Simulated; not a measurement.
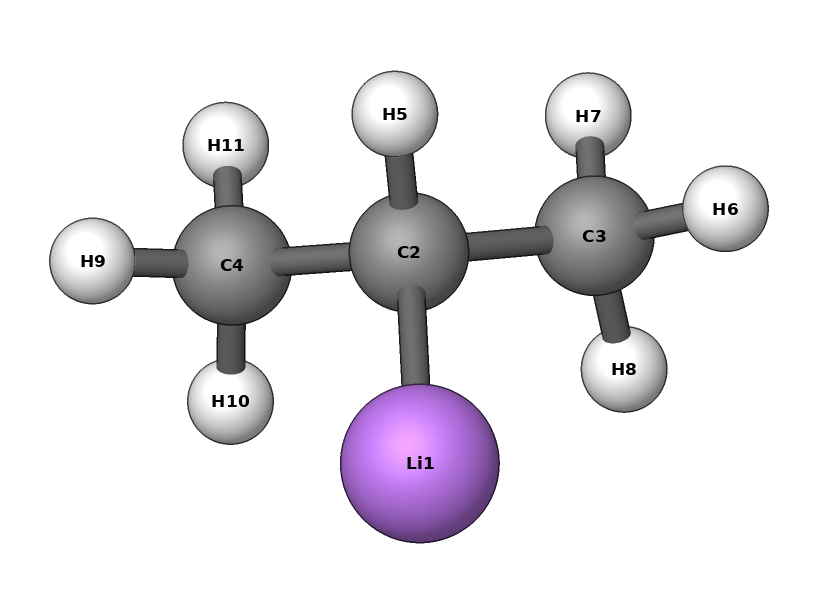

The questions are on Mulliken charges. Computed geometry: PBE-D4/def2-SVP optimisation. No frequency run is at hand to confirm it as a minimum. Method: RKS PBE-D4/def2-SVP.

List the Mulliken charges.

| atom | value (e) |
| --- | --- |
| Li1 | 0.53 |
| C2 | −0.46 |
| C3 | −0.02 |
| C4 | −0.02 |
| H5 | 0.01 |
| H6 | 0.00 |
| H7 | −0.01 |
| H8 | 0.00 |
| H9 | 0.00 |
| H10 | 0.00 |
| H11 | −0.01 |

Mulliken values depend strongly on the basis set and can even reverse the polarity of a bond.

Time and hardware: the run behind this (11 atoms in its input) needed 32 s of wall time on 2 threads of Arm Neoverse V1. The host was shared, and the program was a development build.
